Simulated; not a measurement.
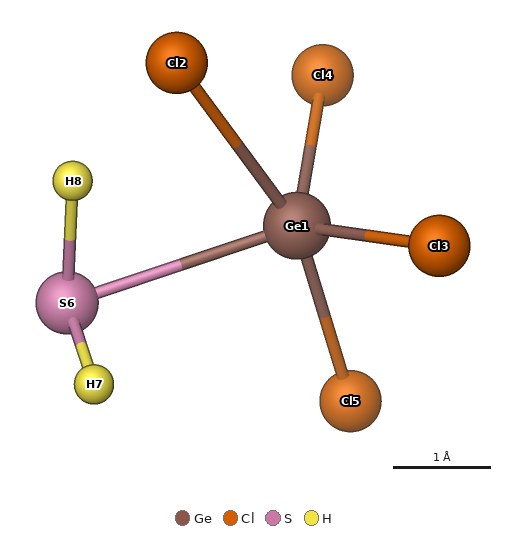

The input geometry (ball-and-stick view, seen at a tilt; atoms are numbered from 1 in the order of the input). Sticks mark near contacts. Bond lengths as drawn: Cl–Ge 2.18 to 2.59 Å, Ge–S 2.51 Å and H–S 1.37 to 1.54 Å.

**Molecular dynamics, with input and output: GeH2SCl4 (part 1 of 3)**

System: GeH2SCl4.
Method: RKS BLYP-D4/def2-SVP.

It belongs to a series of runs on one base structure; here: dynamics from the highest image of the converged band. Figures and captions count atoms from 1; the log counts them from 0 in places.

Input
```yaml
crystal:
  periodic: [false, false, false]
  atoms:
    - { symbol: Ge, position_ang: [-0.403252, 0.085886, -0.207501] }
    - { symbol: Cl, position_ang: [-0.175384, 0.846438, 2.261482] }
    - { symbol: Cl, position_ang: [1.45675, -1.035485, 0.078474] }
    - { symbol: Cl, position_ang: [-0.312039, 2.162867, -0.856319] }
    - { symbol: Cl, position_ang: [-1.085183, -0.916806, -2.074376] }
    - { symbol: S, position_ang: [-2.601344, -0.453866, 0.879208] }
    - { symbol: H, position_ang: [-2.201718, -1.72908, 1.162618] }
    - { symbol: H, position_ang: [-1.72723, 0.167246, 1.989016] }
basis:
  gaussian: { orbitals: def2-SVP }
hamiltonian:
  xc: blyp
  dispersion: d4
md:
  timestep: 0.5
  n_steps: 200
  ensemble: nve
  temperature: 100.0
  initial_velocities: maxwell_boltzmann
  seed: 9048
```

Hardware: 4 threads of Arm Neoverse V1, 24 GiB of memory available, shared host.

Launched with:
```bash
dft run input.yaml --threads 4 --pin off --max-ram 5120MiB --backend cpu --events-out ev --progress --plain --runs-dir out
```

Output
```
Engine: dft, aarch64-unknown-linux-gnu
Functional definition: BLYP
  parameter beta = 0.0042
  parameter a = 0.04918
  parameter b = 0.132
  parameter c = 0.2533
  parameter d = 0.349
  exchange = b88_x(beta = beta)
  correlation = lyp_c(a = a, b = b, c = c, d = d)
1452 factors; their error is unknown
mean field evaluation 1: about -117452.3169 eV, gradient 3.4e1 eV
mean field evaluation 2: about -117443.6633 eV, gradient 6.9e1 eV
mean field evaluation 4: about -117454.5368 eV, gradient 4.8e0 eV
mean field evaluation 8: about -117454.6080 eV, gradient 3.2e-1 eV
mean field evaluation 16: about -117454.5084 eV, gradient 3.9e-4 eV
mean field -117454.50842244 eV, -4316.3735709993 hartree, gradient 5.0e-5 eV, S^2 0.000000; 0 other end points of the search recorded, 0 dependent functions left out
the calculation of the forces begins
reference -117454.50877445 eV, -4316.3735839355 hartree; 59, 59 occupied and 73, 73 virtual orbitals, 1452 factors
md step     0: t =     0.00 fs  T =   100.0 K  F+E_penalty+E_count = -117455.35025902 eV  E_kin = 0.077556 eV  conserved = -117455.27270302 eV  (27 SCF iters)
these checks for a lower state are left out or cut short: starts, cluster_reference, orbital_swaps, neighbouring_geometries, increment
1452 factors; their error is unknown
mean field -117454.50810033 eV, -4316.3735591621 hartree, gradient 2.3e-5 eV, S^2 0.000000; 0 other end points of the search recorded, 0 dependent functions left out
the calculation of the forces begins
reference -117454.50845247 eV, -4316.3735721030 hartree; 59, 59 occupied and 73, 73 virtual orbitals, 1452 factors
md step     1: t =     0.50 fs  T =    99.7 K  F+E_penalty+E_count = -117455.34998873 eV  E_kin = 0.077286 eV  conserved = -117455.27270259 eV  (27 SCF iters)
[... from here on the SCF iterations and repeated set-up lines of each step are left out, up to the last step ...]
md step     2: t =     1.00 fs  T =    98.6 K  F+E_penalty+E_count = -117455.34915747 eV  E_kin = 0.076457 eV  conserved = -117455.27270080 eV  (27 SCF iters)
md step     3: t =     1.50 fs  T =    96.8 K  F+E_penalty+E_count = -117455.34779491 eV  E_kin = 0.075097 eV  conserved = -117455.27269806 eV  (27 SCF iters)
md step     4: t =     2.00 fs  T =    94.5 K  F+E_penalty+E_count = -117455.34594888 eV  E_kin = 0.073255 eV  conserved = -117455.27269422 eV  (28 SCF iters)
md step     5: t =     2.50 fs  T =    91.5 K  F+E_penalty+E_count = -117455.34368273 eV  E_kin = 0.070993 eV  conserved = -117455.27268968 eV  (27 SCF iters)
md step     6: t =     3.00 fs  T =    88.2 K  F+E_penalty+E_count = -117455.34107039 eV  E_kin = 0.068386 eV  conserved = -117455.27268469 eV  (28 SCF iters)
md step     7: t =     3.50 fs  T =    84.5 K  F+E_penalty+E_count = -117455.33819254 eV  E_kin = 0.065513 eV  conserved = -117455.27267949 eV  (27 SCF iters)
md step     8: t =     4.00 fs  T =    80.5 K  F+E_penalty+E_count = -117455.33513325 eV  E_kin = 0.062459 eV  conserved = -117455.27267423 eV  (24 SCF iters)
md step     9: t =     4.50 fs  T =    76.5 K  F+E_penalty+E_count = -117455.33197751 eV  E_kin = 0.059308 eV  conserved = -117455.27266903 eV  (24 SCF iters)
md step    10: t =     5.00 fs  T =    72.4 K  F+E_penalty+E_count = -117455.32880942 eV  E_kin = 0.056145 eV  conserved = -117455.27266399 eV  (24 SCF iters)
md step    11: t =     5.50 fs  T =    68.4 K  F+E_penalty+E_count = -117455.32571067 eV  E_kin = 0.053051 eV  conserved = -117455.27265918 eV  (24 SCF iters)
md step    12: t =     6.00 fs  T =    64.6 K  F+E_penalty+E_count = -117455.32275898 eV  E_kin = 0.050104 eV  conserved = -117455.27265474 eV  (25 SCF iters)
md step    13: t =     6.50 fs  T =    61.1 K  F+E_penalty+E_count = -117455.32002608 eV  E_kin = 0.047375 eV  conserved = -117455.27265087 eV  (24 SCF iters)
md step    14: t =     7.00 fs  T =    57.9 K  F+E_penalty+E_count = -117455.31757514 eV  E_kin = 0.044927 eV  conserved = -117455.27264776 eV  (24 SCF iters)
md step    15: t =     7.50 fs  T =    55.2 K  F+E_penalty+E_count = -117455.31545766 eV  E_kin = 0.042812 eV  conserved = -117455.27264548 eV  (24 SCF iters)
md step    16: t =     8.00 fs  T =    53.0 K  F+E_penalty+E_count = -117455.31371069 eV  E_kin = 0.041066 eV  conserved = -117455.27264429 eV  (24 SCF iters)
md step    17: t =     8.50 fs  T =    51.2 K  F+E_penalty+E_count = -117455.31235423 eV  E_kin = 0.039710 eV  conserved = -117455.27264461 eV  (24 SCF iters)
md step    18: t =     9.00 fs  T =    50.0 K  F+E_penalty+E_count = -117455.31138814 eV  E_kin = 0.038742 eV  conserved = -117455.27264585 eV  (23 SCF iters)
md step    19: t =     9.50 fs  T =    49.2 K  F+E_penalty+E_count = -117455.31079369 eV  E_kin = 0.038145 eV  conserved = -117455.27264827 eV  (24 SCF iters)
md step    20: t =    10.00 fs  T =    48.8 K  F+E_penalty+E_count = -117455.31053325 eV  E_kin = 0.037882 eV  conserved = -117455.27265153 eV  (23 SCF iters)
md step    21: t =    10.50 fs  T =    48.9 K  F+E_penalty+E_count = -117455.31055403 eV  E_kin = 0.037898 eV  conserved = -117455.27265561 eV  (29 SCF iters)
md step    22: t =    11.00 fs  T =    49.2 K  F+E_penalty+E_count = -117455.31079180 eV  E_kin = 0.038132 eV  conserved = -117455.27266020 eV  (23 SCF iters)
md step    23: t =    11.50 fs  T =    49.7 K  F+E_penalty+E_count = -117455.31117571 eV  E_kin = 0.038511 eV  conserved = -117455.27266443 eV  (23 SCF iters)
md step    24: t =    12.00 fs  T =    50.2 K  F+E_penalty+E_count = -117455.31163564 eV  E_kin = 0.038967 eV  conserved = -117455.27266860 eV  (23 SCF iters)
md step    25: t =    12.50 fs  T =    50.8 K  F+E_penalty+E_count = -117455.31210529 eV  E_kin = 0.039433 eV  conserved = -117455.27267232 eV  (23 SCF iters)
md step    26: t =    13.00 fs  T =    51.4 K  F+E_penalty+E_count = -117455.31252696 eV  E_kin = 0.039852 eV  conserved = -117455.27267521 eV  (24 SCF iters)
md step    27: t =    13.50 fs  T =    51.8 K  F+E_penalty+E_count = -117455.31285428 eV  E_kin = 0.040177 eV  conserved = -117455.27267736 eV  (24 SCF iters)
md step    28: t =    14.00 fs  T =    52.1 K  F+E_penalty+E_count = -117455.31305246 eV  E_kin = 0.040374 eV  conserved = -117455.27267883 eV  (24 SCF iters)
md step    29: t =    14.50 fs  T =    52.1 K  F+E_penalty+E_count = -117455.31309743 eV  E_kin = 0.040418 eV  conserved = -117455.27267975 eV  (23 SCF iters)
md step    30: t =    15.00 fs  T =    52.0 K  F+E_penalty+E_count = -117455.31297373 eV  E_kin = 0.040293 eV  conserved = -117455.27268028 eV  (24 SCF iters)
md step    31: t =    15.50 fs  T =    51.6 K  F+E_penalty+E_count = -117455.31267210 eV  E_kin = 0.039992 eV  conserved = -117455.27268056 eV  (24 SCF iters)
md step    32: t =    16.00 fs  T =    50.9 K  F+E_penalty+E_count = -117455.31218736 eV  E_kin = 0.039507 eV  conserved = -117455.27268067 eV  (23 SCF iters)
md step    33: t =    16.50 fs  T =    50.1 K  F+E_penalty+E_count = -117455.31151720 eV  E_kin = 0.038837 eV  conserved = -117455.27268056 eV  (24 SCF iters)
md step    34: t =    17.00 fs  T =    49.0 K  F+E_penalty+E_count = -117455.31066250 eV  E_kin = 0.037982 eV  conserved = -117455.27268019 eV  (24 SCF iters)
md step    35: t =    17.50 fs  T =    47.6 K  F+E_penalty+E_count = -117455.30962855 eV  E_kin = 0.036949 eV  conserved = -117455.27267940 eV  (24 SCF iters)
md step    36: t =    18.00 fs  T =    46.1 K  F+E_penalty+E_count = -117455.30842733 eV  E_kin = 0.035749 eV  conserved = -117455.27267803 eV  (24 SCF iters)
md step    37: t =    18.50 fs  T =    44.4 K  F+E_penalty+E_count = -117455.30707986 eV  E_kin = 0.034404 eV  conserved = -117455.27267596 eV  (27 SCF iters)
md step    38: t =    19.00 fs  T =    42.5 K  F+E_penalty+E_count = -117455.30561795 eV  E_kin = 0.032945 eV  conserved = -117455.27267314 eV  (27 SCF iters)
md step    39: t =    19.50 fs  T =    40.5 K  F+E_penalty+E_count = -117455.30408516 eV  E_kin = 0.031415 eV  conserved = -117455.27266988 eV  (27 SCF iters)
md step    40: t =    20.00 fs  T =    38.5 K  F+E_penalty+E_count = -117455.30253482 eV  E_kin = 0.029869 eV  conserved = -117455.27266584 eV  (28 SCF iters)
md step    41: t =    20.50 fs  T =    36.6 K  F+E_penalty+E_count = -117455.30102926 eV  E_kin = 0.028368 eV  conserved = -117455.27266149 eV  (28 SCF iters)
md step    42: t =    21.00 fs  T =    34.8 K  F+E_penalty+E_count = -117455.29963511 eV  E_kin = 0.026978 eV  conserved = -117455.27265711 eV  (28 SCF iters)
md step    43: t =    21.50 fs  T =    33.2 K  F+E_penalty+E_count = -117455.29841896 eV  E_kin = 0.025766 eV  conserved = -117455.27265270 eV  (27 SCF iters)
md step    44: t =    22.00 fs  T =    32.0 K  F+E_penalty+E_count = -117455.29744384 eV  E_kin = 0.024795 eV  conserved = -117455.27264889 eV  (28 SCF iters)
md step    45: t =    22.50 fs  T =    31.1 K  F+E_penalty+E_count = -117455.29676424 eV  E_kin = 0.024118 eV  conserved = -117455.27264596 eV  (28 SCF iters)
md step    46: t =    23.00 fs  T =    30.7 K  F+E_penalty+E_count = -117455.29642324 eV  E_kin = 0.023779 eV  conserved = -117455.27264386 eV  (27 SCF iters)
md step    47: t =    23.50 fs  T =    30.7 K  F+E_penalty+E_count = -117455.29645112 eV  E_kin = 0.023808 eV  conserved = -117455.27264263 eV  (28 SCF iters)
md step    48: t =    24.00 fs  T =    31.2 K  F+E_penalty+E_count = -117455.29686471 eV  E_kin = 0.024222 eV  conserved = -117455.27264223 eV  (27 SCF iters)
md step    49: t =    24.50 fs  T =    32.3 K  F+E_penalty+E_count = -117455.29766794 eV  E_kin = 0.025025 eV  conserved = -117455.27264262 eV  (27 SCF iters)
md step    50: t =    25.00 fs  T =    33.8 K  F+E_penalty+E_count = -117455.29885302 eV  E_kin = 0.026209 eV  conserved = -117455.27264361 eV  (28 SCF iters)
md step    51: t =    25.50 fs  T =    35.8 K  F+E_penalty+E_count = -117455.30040231 eV  E_kin = 0.027757 eV  conserved = -117455.27264526 eV  (28 SCF iters)
md step    52: t =    26.00 fs  T =    38.2 K  F+E_penalty+E_count = -117455.30228901 eV  E_kin = 0.029642 eV  conserved = -117455.27264724 eV  (28 SCF iters)
md step    53: t =    26.50 fs  T =    41.0 K  F+E_penalty+E_count = -117455.30447904 eV  E_kin = 0.031829 eV  conserved = -117455.27264982 eV  (28 SCF iters)
md step    54: t =    27.00 fs  T =    44.2 K  F+E_penalty+E_count = -117455.30693061 eV  E_kin = 0.034278 eV  conserved = -117455.27265289 eV  (27 SCF iters)
md step    55: t =    27.50 fs  T =    47.6 K  F+E_penalty+E_count = -117455.30959470 eV  E_kin = 0.036938 eV  conserved = -117455.27265645 eV  (28 SCF iters)
md step    56: t =    28.00 fs  T =    51.3 K  F+E_penalty+E_count = -117455.31241498 eV  E_kin = 0.039755 eV  conserved = -117455.27266046 eV  (28 SCF iters)
md step    57: t =    28.50 fs  T =    55.0 K  F+E_penalty+E_count = -117455.31532829 eV  E_kin = 0.042663 eV  conserved = -117455.27266489 eV  (28 SCF iters)
md step    58: t =    29.00 fs  T =    58.8 K  F+E_penalty+E_count = -117455.31826587 eV  E_kin = 0.045596 eV  conserved = -117455.27266959 eV  (27 SCF iters)
md step    59: t =    29.50 fs  T =    62.5 K  F+E_penalty+E_count = -117455.32115566 eV  E_kin = 0.048481 eV  conserved = -117455.27267430 eV  (28 SCF iters)
md step    60: t =    30.00 fs  T =    66.1 K  F+E_penalty+E_count = -117455.32392582 eV  E_kin = 0.051247 eV  conserved = -117455.27267880 eV  (27 SCF iters)
md step    61: t =    30.50 fs  T =    69.4 K  F+E_penalty+E_count = -117455.32650876 eV  E_kin = 0.053826 eV  conserved = -117455.27268279 eV  (28 SCF iters)
md step    62: t =    31.00 fs  T =    72.4 K  F+E_penalty+E_count = -117455.32884554 eV  E_kin = 0.056160 eV  conserved = -117455.27268600 eV  (27 SCF iters)
md step    63: t =    31.50 fs  T =    75.0 K  F+E_penalty+E_count = -117455.33088994 eV  E_kin = 0.058202 eV  conserved = -117455.27268830 eV  (27 SCF iters)
md step    64: t =    32.00 fs  T =    77.3 K  F+E_penalty+E_count = -117455.33261137 eV  E_kin = 0.059922 eV  conserved = -117455.27268954 eV  (27 SCF iters)
md step    65: t =    32.50 fs  T =    79.0 K  F+E_penalty+E_count = -117455.33399658 eV  E_kin = 0.061307 eV  conserved = -117455.27268955 eV  (27 SCF iters)
md step    66: t =    33.00 fs  T =    80.4 K  F+E_penalty+E_count = -117455.33505052 eV  E_kin = 0.062362 eV  conserved = -117455.27268867 eV  (27 SCF iters)
md step    67: t =    33.50 fs  T =    81.4 K  F+E_penalty+E_count = -117455.33579445 eV  E_kin = 0.063108 eV  conserved = -117455.27268678 eV  (27 SCF iters)
md step    68: t =    34.00 fs  T =    82.0 K  F+E_penalty+E_count = -117455.33626517 eV  E_kin = 0.063581 eV  conserved = -117455.27268413 eV  (27 SCF iters)
md step    69: t =    34.50 fs  T =    82.3 K  F+E_penalty+E_count = -117455.33651234 eV  E_kin = 0.063832 eV  conserved = -117455.27268084 eV  (28 SCF iters)
md step    70: t =    35.00 fs  T =    82.4 K  F+E_penalty+E_count = -117455.33659653 eV  E_kin = 0.063919 eV  conserved = -117455.27267704 eV  (27 SCF iters)
md step    71: t =    35.50 fs  T =    82.4 K  F+E_penalty+E_count = -117455.33658714 eV  E_kin = 0.063915 eV  conserved = -117455.27267262 eV  (27 SCF iters)
md step    72: t =    36.00 fs  T =    82.4 K  F+E_penalty+E_count = -117455.33656158 eV  E_kin = 0.063894 eV  conserved = -117455.27266775 eV  (28 SCF iters)
md step    73: t =    36.50 fs  T =    82.4 K  F+E_penalty+E_count = -117455.33660381 eV  E_kin = 0.063941 eV  conserved = -117455.27266272 eV  (28 SCF iters)
md step    74: t =    37.00 fs  T =    82.7 K  F+E_penalty+E_count = -117455.33680199 eV  E_kin = 0.064145 eV  conserved = -117455.27265724 eV  (28 SCF iters)
md step    75: t =    37.50 fs  T =    83.3 K  F+E_penalty+E_count = -117455.33724740 eV  E_kin = 0.064596 eV  conserved = -117455.27265170 eV  (27 SCF iters)
md step    76: t =    38.00 fs  T =    84.3 K  F+E_penalty+E_count = -117455.33803013 eV  E_kin = 0.065384 eV  conserved = -117455.27264650 eV  (28 SCF iters)
md step    77: t =    38.50 fs  T =    85.9 K  F+E_penalty+E_count = -117455.33923405 eV  E_kin = 0.066592 eV  conserved = -117455.27264203 eV  (28 SCF iters)
md step    78: t =    39.00 fs  T =    88.1 K  F+E_penalty+E_count = -117455.34093036 eV  E_kin = 0.068292 eV  conserved = -117455.27263865 eV  (27 SCF iters)
md step    79: t =    39.50 fs  T =    90.9 K  F+E_penalty+E_count = -117455.34317105 eV  E_kin = 0.070534 eV  conserved = -117455.27263694 eV  (28 SCF iters)
md step    80: t =    40.00 fs  T =    94.6 K  F+E_penalty+E_count = -117455.34598192 eV  E_kin = 0.073345 eV  conserved = -117455.27263718 eV  (28 SCF iters)
md step    81: t =    40.50 fs  T =    98.9 K  F+E_penalty+E_count = -117455.34935802 eV  E_kin = 0.076719 eV  conserved = -117455.27263948 eV  (23 SCF iters)
md step    82: t =    41.00 fs  T =   103.9 K  F+E_penalty+E_count = -117455.35326185 eV  E_kin = 0.080618 eV  conserved = -117455.27264373 eV  (23 SCF iters)
md step    83: t =    41.50 fs  T =   109.6 K  F+E_penalty+E_count = -117455.35762523 eV  E_kin = 0.084976 eV  conserved = -117455.27264956 eV  (23 SCF iters)
md step    84: t =    42.00 fs  T =   115.7 K  F+E_penalty+E_count = -117455.36235476 eV  E_kin = 0.089699 eV  conserved = -117455.27265610 eV  (24 SCF iters)
md step    85: t =    42.50 fs  T =   122.1 K  F+E_penalty+E_count = -117455.36734220 eV  E_kin = 0.094679 eV  conserved = -117455.27266325 eV  (24 SCF iters)
md step    86: t =    43.00 fs  T =   128.7 K  F+E_penalty+E_count = -117455.37247387 eV  E_kin = 0.099804 eV  conserved = -117455.27266989 eV  (28 SCF iters)
md step    87: t =    43.50 fs  T =   135.3 K  F+E_penalty+E_count = -117455.37764400 eV  E_kin = 0.104969 eV  conserved = -117455.27267534 eV  (28 SCF iters)
md step    88: t =    44.00 fs  T =   141.9 K  F+E_penalty+E_count = -117455.38276531 eV  E_kin = 0.110086 eV  conserved = -117455.27267911 eV  (28 SCF iters)
md step    89: t =    44.50 fs  T =   148.4 K  F+E_penalty+E_count = -117455.38777744 eV  E_kin = 0.115097 eV  conserved = -117455.27268085 eV  (28 SCF iters)
md step    90: t =    45.00 fs  T =   154.7 K  F+E_penalty+E_count = -117455.39265212 eV  E_kin = 0.119972 eV  conserved = -117455.27268048 eV  (27 SCF iters)
md step    91: t =    45.50 fs  T =   160.8 K  F+E_penalty+E_count = -117455.39739445 eV  E_kin = 0.124716 eV  conserved = -117455.27267819 eV  (28 SCF iters)
md step    92: t =    46.00 fs  T =   166.8 K  F+E_penalty+E_count = -117455.40204062 eV  E_kin = 0.129366 eV  conserved = -117455.27267454 eV  (28 SCF iters)
```

Timing: the BLYP-D4/def2-SVP dynamics run behind this (8 atoms in its input) took 5.6 min on 4 threads of Arm Neoverse V1. The machine was shared, and the program was a development build.
